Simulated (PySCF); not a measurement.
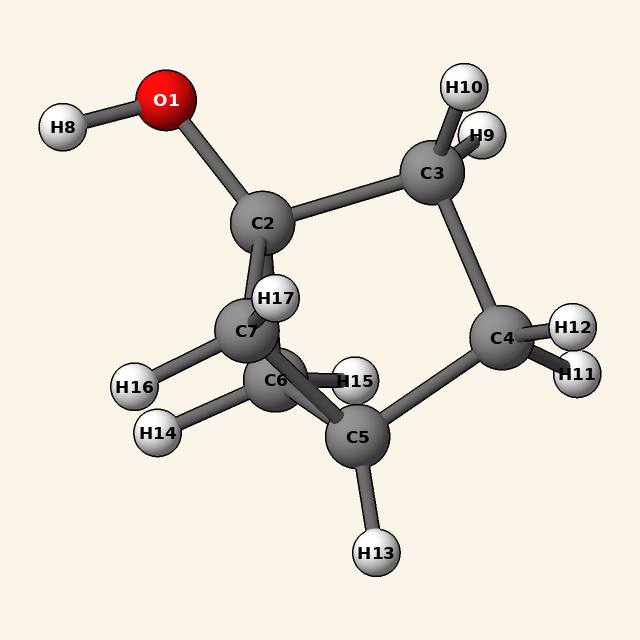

The questions are on isotropic NMR shieldings of the H atoms. Geometry: a frame of a GFN2-xTB molecular-dynamics simulation, not a minimum. Level of theory: GIAO PBE0/pcSseg-1 NMR shielding, non-relativistic, gas phase (PySCF 2.14.0).

### Which H atom is the most shielded (lowest chemical shift)?

H17 (32.40 ppm).

### Which H atom is the least shielded (highest chemical shift)?

H15 (28.78 ppm).

### How wide is the range of H shifts?

3.62 ppm.

Give the isotropic NMR shieldings of the H atoms atom by atom.

| atom | σ (ppm) |
| --- | --- |
| H8 | 29.81 |
| H9 | 29.59 |
| H10 | 30.52 |
| H11 | 29.06 |
| H12 | 30.16 |
| H13 | 31.02 |
| H14 | 29.08 |
| H15 | 28.78 |
| H16 | 30.68 |
| H17 | 32.40 |

The PBE0/pcSseg-1 NMR shielding run behind this (17 atoms in its input) needed 60 s on one thread (processor not recorded).
